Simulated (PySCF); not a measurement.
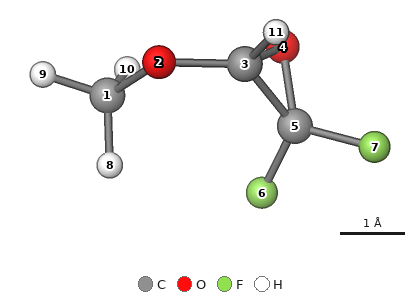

*The structure (ball-and-stick view, seen at a tilt; atoms are numbered from 1 in the order of the input).*

Bond lengths as drawn: C–C 1.46 Å, C–F 1.34 Å, C–H 1.09 Å and C–O 1.35 to 1.43 Å.

## NMR shielding calculation, with input and output: C3H4F2O2

System: C3H4F2O2.
Method: GIAO PBE0/pcSseg-1 NMR shielding, non-relativistic, gas phase (PySCF 2.14.0).

The geometry comes from this level: GFN2-xTB, NEB image 8 of 0 to 8. It belongs to a series of runs on one base structure; here: NEB image 8 of 0 to 8. Figures and captions count atoms from 1; the log counts them from 0 in places.

Input file
```
{"job": {"kind": "nmr", "xc": "PBE0", "basis": "pcSseg-1", "pop": false}, "charge": 0, "multiplicity": 1}
C      1.535200     0.243100     0.299000
O      0.726800    -0.927200     0.393400
C     -0.526300    -0.870900    -0.108300
O     -0.799700    -0.164600    -1.323600
C     -1.396800     0.300900    -0.200100
F     -1.072300     1.522900     0.233700
F     -2.728800     0.179600    -0.116800
H      1.215100     1.005800     1.012500
H      2.541600    -0.088800     0.542300
H      1.512100     0.647900    -0.714700
H     -1.001400    -1.846000    -0.043300
```

The first line tells a small driver script what to run in PySCF; the rest is the geometry in Å.

Run on 1 CPU thread, shared host.

Launched with:
```bash
OMP_NUM_THREADS=1 python <driver script> task.json out
```

What the program printed
```
coarse grid: 10088 points
cycle   1  E = -466.0506674124  dE =  1.370e+00  |g| = 9.705e-01  |ddm| = 2.981e+00
cycle   2  E = -465.8435754123  dE =  2.071e-01  |g| = 1.494e+00  |ddm| = 1.351e+00
cycle   3  E = -466.2081120815  dE = -3.645e-01  |g| = 6.926e-02  |ddm| = 8.825e-01
cycle   4  E = -466.2084681177  dE = -3.560e-04  |g| = 5.567e-02  |ddm| = 7.337e-02
cycle   5  E = -466.2089437445  dE = -4.756e-04  |g| = 1.053e-02  |ddm| = 3.573e-02
cycle   6  E = -466.2089598970  dE = -1.615e-05  |g| = 4.471e-03  |ddm| = 8.705e-03
cycle   7  E = -466.2089631589  dE = -3.262e-06  |g| = 6.317e-04  |ddm| = 2.922e-03
final grid: 100736 points
cycle   8  E = -466.2835069841  dE = -2.835e-05  |g| = 1.260e-02  |ddm| = 2.140e-02
cycle   9  E = -466.2834761429  dE =  3.084e-05  |g| = 1.850e-02  |ddm| = 1.619e-02
cycle  10  E = -466.2835338583  dE = -5.772e-05  |g| = 1.123e-03  |ddm| = 1.008e-02
cycle  11  E = -466.2835341075  dE = -2.492e-07  |g| = 2.561e-04  |ddm| = 8.529e-04
cycle  12  E = -466.2835341144  dE = -6.934e-09  |g| = 1.475e-04  |ddm| = 2.236e-04
cycle  13  E = -466.2835341184  dE = -3.944e-09  |g| = 1.975e-05  |ddm| = 1.109e-04
cycle  14  E = -466.2835341185  dE = -6.412e-11  |g| = 6.721e-06  |ddm| = 1.631e-05
```

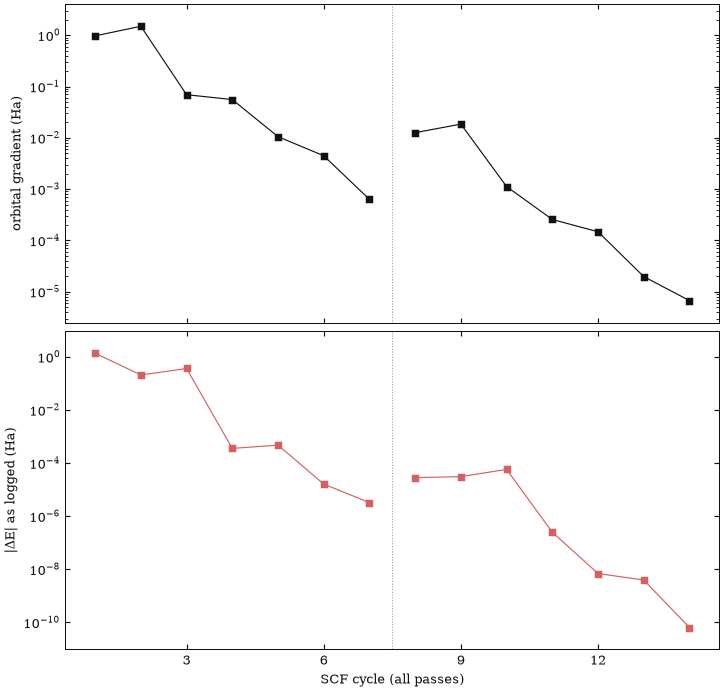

*Convergence of the self-consistent field: orbital gradient and size of the energy change against the SCF cycle. The dotted line marks the change from a coarse to the final integration grid.*

The first 7 cycles use a coarse grid, the final grid takes over at cycle 8, and the field converges after 14 cycles in all.

```
converged SCF energy = -466.2835341185

GIAO shielding tensors (ppm)
atom      isotropic    diamagn.    paramagn.     s11        s22        s33       span
  0 C      133.959     246.748    -112.789    103.502    116.361    182.014     78.512
  1 O      297.808     394.213     -96.405    269.685    300.157    323.583     53.898
  2 C      101.975     245.558    -143.583     52.814     98.039    155.073    102.259
  3 O      212.428     399.725    -187.297    108.823    192.059    336.402    227.579
  4 C       67.082     248.025    -180.943     27.450     61.550    112.246     84.796
  5 F      305.860     474.731    -168.871    186.766    329.310    401.505    214.739
  6 F      290.398     471.109    -180.711    177.771    311.725    381.698    203.926
  7 H       28.115      30.006      -1.892     23.467     27.204     33.674     10.207
  8 H       28.102      28.504      -0.403     23.818     26.110     34.377     10.559
  9 H       27.842      30.069      -2.227     23.917     26.444     33.165      9.247
 10 H       26.945      28.188      -1.243     20.723     27.055     33.055     12.332
```

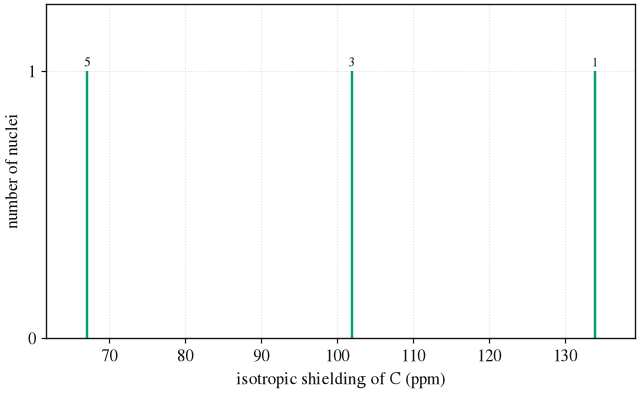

*Isotropic shieldings of the carbon nuclei in this fixed geometry, labelled by atom number; shielding grows to the right, so chemical shift grows to the left.*

The least shielded is C5 (67.1 ppm), the most shielded C1 (134.0 ppm).

Summary

```csv
quantity,value
outcome,converged
total energy,−466.283534 hartree
HOMO,−8.02 eV
LUMO,1.82 eV
dipole moment,1.63 D
"isotropic shielding, C",67.1 to 134.0 ppm
"isotropic shielding, O",212.4 to 297.8 ppm
"isotropic shielding, F",290.4 to 305.9 ppm
"isotropic shielding, H",26.9 to 28.1 ppm
wall time,26 s
peak memory,0.69 GiB
```

Hardware used: one thread of Intel Xeon at 2.5 GHz. The machine was shared with other jobs.
